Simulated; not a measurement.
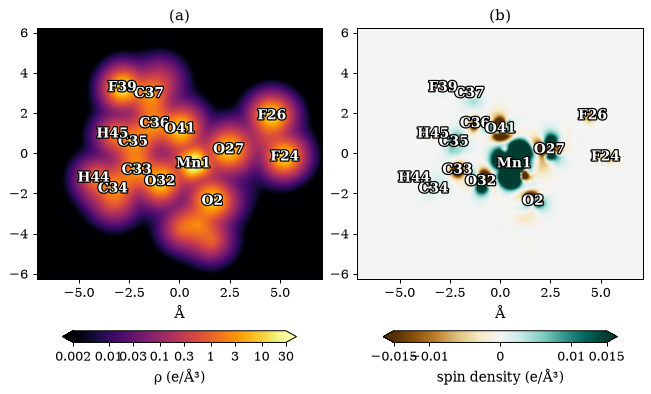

C14H18F6MnO6 (Mn(dme)(tfac)2) (doublet). (a) electron density; (b) spin density on the plane of atoms C36, C35 and H45.

Geometry: PBE-D4/def2-SVP; ⟨S²⟩ = 0.95, above the pure value of 0.75.

Level of theory: UKS PBE0-D4/def2-TZVP.

```yaml
atoms:
  - { symbol: Mn, position_ang: [0.0691, -0.0356, 0.1195] }
  - { symbol: O, position_ang: [-0.0714, -0.0906, 2.1990] }
  - { symbol: C, position_ang: [-0.6638, -1.2294, 2.8308] }
  - { symbol: C, position_ang: [1.2138, 0.3200, 2.7004] }
  - { symbol: C, position_ang: [2.3100, -0.3641, 1.8928] }
  - { symbol: O, position_ang: [2.1263, -0.0886, 0.4955] }
  - { symbol: C, position_ang: [2.9224, 0.9724, -0.0593] }
  - { symbol: H, position_ang: [-0.8412, -1.0062, 3.9042] }
  - { symbol: H, position_ang: [-0.0361, -2.1372, 2.7170] }
  - { symbol: H, position_ang: [-1.6225, -1.3996, 2.3100] }
  - { symbol: H, position_ang: [1.2474, 1.4194, 2.5673] }
  - { symbol: H, position_ang: [1.2981, 0.0798, 3.7823] }
  - { symbol: H, position_ang: [3.3173, -0.0319, 2.2233] }
  - { symbol: H, position_ang: [2.2493, -1.4667, 2.0016] }
  - { symbol: H, position_ang: [3.9974, 0.7418, 0.0945] }
  - { symbol: H, position_ang: [2.6547, 1.9535, 0.3823] }
  - { symbol: H, position_ang: [2.6853, 0.9929, -1.1381] }
  - { symbol: O, position_ang: [-1.7916, -0.0757, -0.0797] }
  - { symbol: C, position_ang: [-2.5527, 0.9673, -0.2079] }
  - { symbol: C, position_ang: [-3.9985, 0.6607, -0.5055] }
  - { symbol: C, position_ang: [-2.1144, 2.3016, -0.0519] }
  - { symbol: C, position_ang: [-0.7886, 2.6436, 0.2491] }
  - { symbol: C, position_ang: [-0.4067, 4.0712, 0.6066] }
  - { symbol: F, position_ang: [-0.0389, 4.1471, 1.9193] }
  - { symbol: F, position_ang: [-1.4140, 4.9507, 0.4183] }
  - { symbol: F, position_ang: [0.6566, 4.4952, -0.1160] }
  - { symbol: O, position_ang: [0.2112, 1.8308, 0.3306] }
  - { symbol: H, position_ang: [-4.3779, -0.1076, 0.1991] }
  - { symbol: H, position_ang: [-4.0883, 0.2282, -1.5251] }
  - { symbol: H, position_ang: [-4.6392, 1.5599, -0.4468] }
  - { symbol: H, position_ang: [-2.8547, 3.1085, -0.1176] }
  - { symbol: O, position_ang: [0.0689, -1.9269, 0.1346] }
  - { symbol: C, position_ang: [0.1357, -2.6919, -0.9068] }
  - { symbol: C, position_ang: [0.0714, -4.1741, -0.6328] }
  - { symbol: C, position_ang: [0.2938, -2.2041, -2.2245] }
  - { symbol: C, position_ang: [0.4409, -0.8441, -2.5273] }
  - { symbol: C, position_ang: [0.7656, -0.3988, -3.9475] }
  - { symbol: F, position_ang: [-0.1660, 0.4574, -4.4238] }
  - { symbol: F, position_ang: [0.8480, -1.4361, -4.8129] }
  - { symbol: F, position_ang: [1.9590, 0.2527, -3.9788] }
  - { symbol: O, position_ang: [0.3990, 0.1535, -1.7034] }
  - { symbol: H, position_ang: [-0.8606, -4.4181, -0.0810] }
  - { symbol: H, position_ang: [0.9175, -4.4823, 0.0180] }
  - { symbol: H, position_ang: [0.1043, -4.7739, -1.5610] }
  - { symbol: H, position_ang: [0.3642, -2.9249, -3.0484] }
```

### Read the bonding off the picture.

- The plane passes through Mn, O, F, C and H nuclei.
- C–O (1.29 Å): ρ is about 2.7 e/Å³ halfway.
- C–F (1.35 Å): ρ is about 2.3 e/Å³ halfway, with its minimum of 1.8 e/Å³ about 0.5 Å from C.
- C–C (1.40 Å): ρ at the midpoint is about 2.1 e/Å³.
- Mn–O (1.86 Å): the density is about 0.7 e/Å³ at the midpoint.
- C–H (1.10 Å): the density is about 2 e/Å³ at the midpoint.
- The unpaired spin (1 electron) lies mostly on Mn1 (about 1.1), in electrons by Hirshfeld's partition, with opposite, polarisation-induced spin on C36, C33, C22 and C19.

Cost: the PBE0-D4/def2-TZVP single point behind this (45 atoms in its input) needed 22 s (wall time) on one NVIDIA H100 GPU, with 2 threads of AMD EPYC 7R13. Launch command: `dft run in.yaml --threads 2 --pin off --events-out ev --progress --plain --max-ram 31744MiB --backend cuda --devices 0, --max-vram 18GiB`. The host and GPU were shared with other jobs. The program was a development build.
